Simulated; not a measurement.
# CH6ClNOSi: what the fields show

Input file:

```
crystal:
  periodic: [false, false, false]
  atoms:
    - { symbol: Si, position_ang: [0.0, 0.0, 0.0] }
    - { symbol: "N", position_ang: [0.0, 0.0, 1.82] }
    - { symbol: H, position_ang: [-0.877, -0.2713, 2.35] }
    - { symbol: H, position_ang: [0.877, 0.2713, 2.35] }
    - { symbol: C, position_ang: [1.7634, 0.0, -0.6227] }
    - { symbol: H, position_ang: [2.1111, -1.0463, -0.7509] }
    - { symbol: H, position_ang: [1.8119, 0.5276, -1.5981] }
    - { symbol: H, position_ang: [2.4154, 0.5187, 0.1108] }
    - { symbol: O, position_ang: [-0.7913, 1.3709, -0.5594] }
    - { symbol: H, position_ang: [-1.7491, 1.1401, -0.7818] }
    - { symbol: Cl, position_ang: [-1.0032, -1.7381, -0.7093] }
basis:
  gaussian: { orbitals: cc-pVDZ }
hamiltonian:
  xc: pbe
relax:
  f_tol: 0.02
  max_steps: 40
output:
  orbitals: {}
```

Run with:

```sh
dft run input.yaml --threads 2 --pin off --max-ram 3072MiB --backend cpu --events-out ev --progress --plain --runs-dir out
```

The fields are those of the run's last geometry, not of the input's.

All numbers below come from RKS PBE/cc-pVDZ.

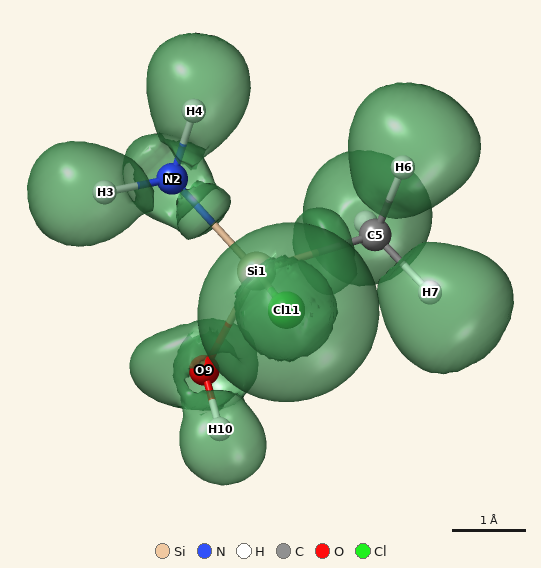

Figure 1. Isosurface of the ELF at 0.8 (green), seen at a tilt. Only the valence region is drawn (cores and ρ < 0.01 e/Å³ removed).

### Describe the localisation domains.

At this value the surface marks out one region between bonded C–Si atoms (shared pairs), three regions around hydrogen nuclei, one region on Cl in which the atom's valence shell and bonds are merged, one joined region spread over several atoms (H, N), in which their bonds and any lone pairs are merged and one joined region spread over several atoms (H, O), in which their bonds and any lone pairs are merged.


Si–O (1.69 Å): the ELF peaks at about 0.85 between the atoms; a shared but strongly polarised pair. Si–N (1.74 Å): the ELF peaks at about 0.90 between the atoms; a polar covalent bond.

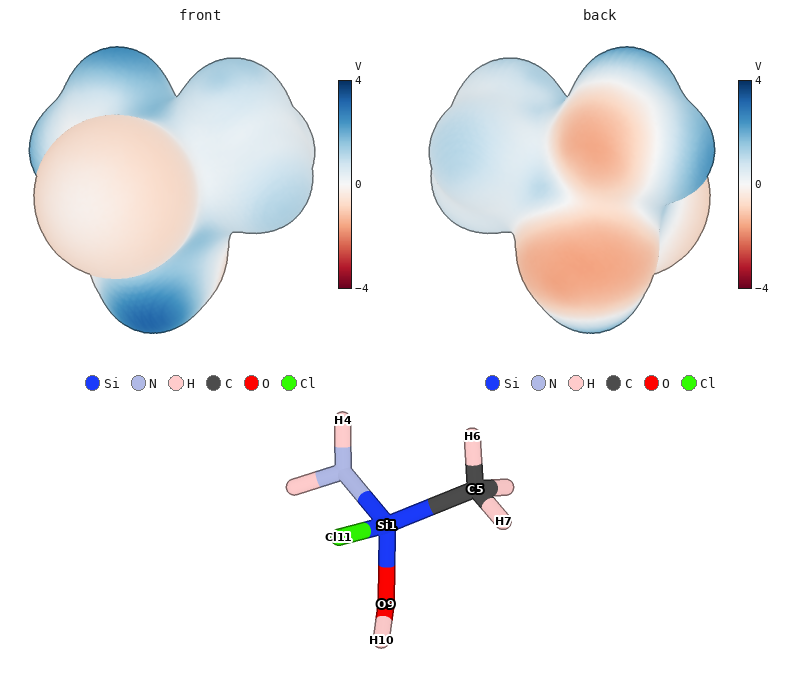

Figure 2. The molecular electrostatic potential painted on the density surface at 0.004 e/bohr³, seen from the front and from behind; the colour scale runs from red (negative) to blue (positive). The bare structure is drawn below in the same view.

### Which sites attract a positive test charge, and which a negative one?

A positive charge is drawn to the negative regions and a negative charge to the positive ones. The most negative region (about −1.6 V, or −37 kcal/mol for a unit charge) lies over O9, the most positive (about +3.0 V, or +69 kcal/mol for a unit charge) over H10. O9 is a likely acceptor of a hydrogen bond.

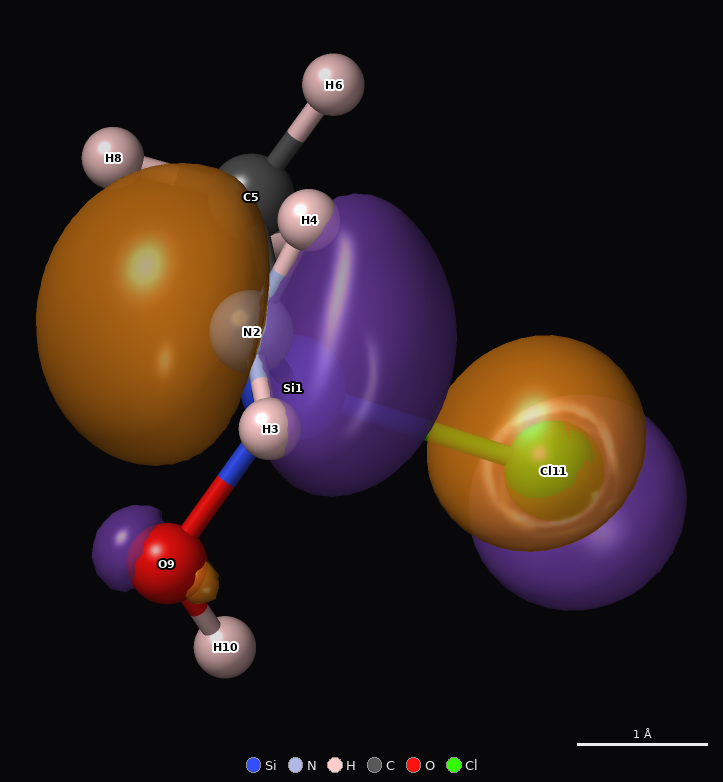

Figure 3. The HOMO at ±0.1 Å⁻³ᐟ² (orange and purple are the two phases), seen at an oblique angle.

### Where does this orbital lie, and at what energy?

Its weight (Hirshfeld) is mainly on N2 (about 65 %) and Cl11 (about 15 %). Its energy is −6.16 eV.

Cost: the PBE/cc-pVDZ relaxation behind this (11 atoms in its input) needed 54 s of wall time on 2 threads of Intel Xeon Platinum 8488C (Sapphire Rapids), with a peak memory of 0.2 GiB. The host was shared, so the time is rough. The program was a development build.
